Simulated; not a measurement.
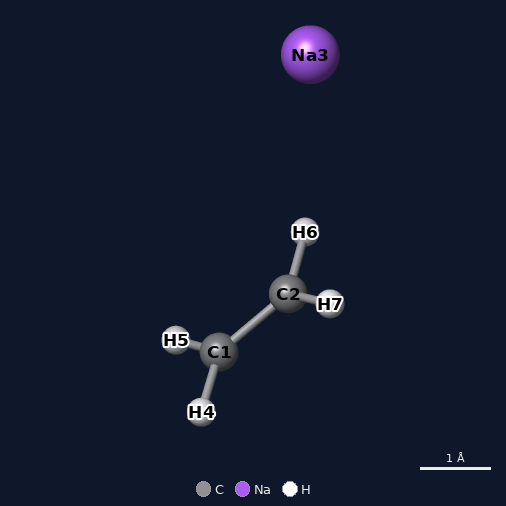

The atoms are numbered. State: charge −1, singlet. The geometry was computed by an optimisation with PBE-D4/def2-SVPD. No frequency run is at hand to confirm it as a minimum.

Estimate the angles C2–C1–H4, C2–C1–H5, H4–C1–H5, C1–C2–H6, C1–C2–H7, H6–C2–H7.

```
   angle  degrees
C2–C1–H4    121.6
C2–C1–H5    121.7
H4–C1–H5    116.6
C1–C2–H6    122.4
C1–C2–H7    122.1
H6–C2–H7    115.5
```

Run time: the run behind this (7 atoms in its input) took 20 s of wall time on 2 threads of Arm Neoverse V2. The host was shared, and the program was a development build.
